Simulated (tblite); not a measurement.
```xyz
15
charge 0, multiplicity 1
F     3.4430   -0.2113    0.8396
C     2.5203    0.2647   -0.0238
F     3.0575    0.1059   -1.2502
F     2.4564    1.5876    0.1919
C     1.2085   -0.4272    0.1049
C     0.1167    0.1675    0.5718
C    -1.2070   -0.4688    0.6665
Si   -2.3446    0.1452   -0.7561
H     1.2281   -1.4595   -0.2084
H     0.1695    1.2055    0.8732
H    -1.6752   -0.2099    1.6154
H    -1.1167   -1.5527    0.6133
H    -1.7241   -0.2058   -2.0311
H    -2.5034    1.5935   -0.6374
H    -3.6334   -0.5267   -0.5915
```

What structure does this define?

The molecule is C4H7F3Si. SMILES: `FC(F)(F)/C=C/C[SiH3]`. It has no ring. Among its groups: alkene, C–F bond, Si–H bond. The point group is C1. Coordination: 2 C tetrahedral; 2 C trigonal planar; 1 Si tetrahedral.

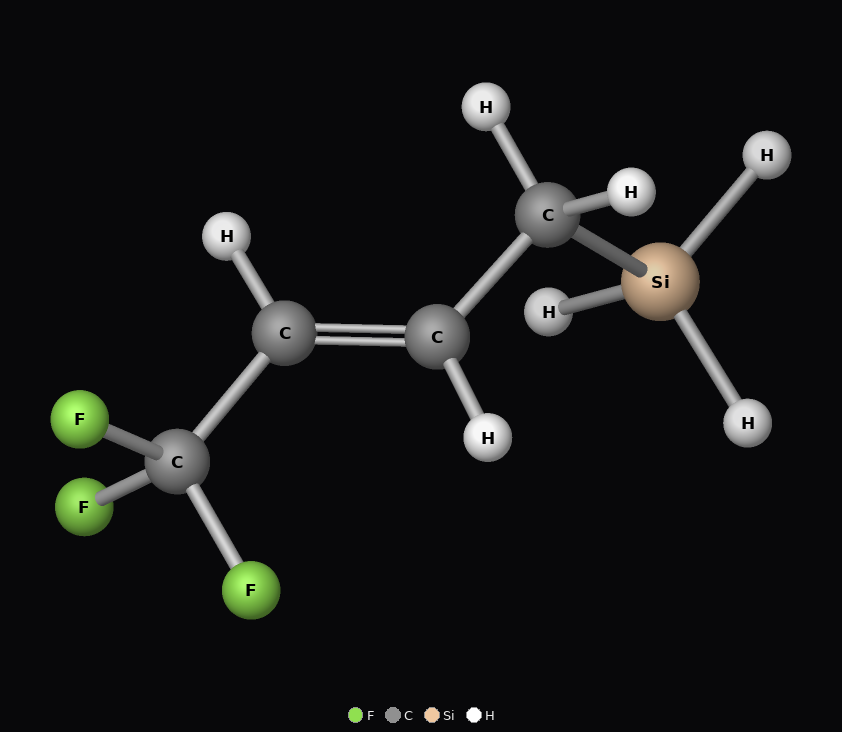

The picture comes from a calculation with tblite.

Timing: the GFN2-xTB harmonic vibrations run behind this (15 atoms in its input) took 0.76 s of wall time on one thread of Arm Neoverse N1, with a peak memory of 0.18 GiB. The host was shared with other jobs.
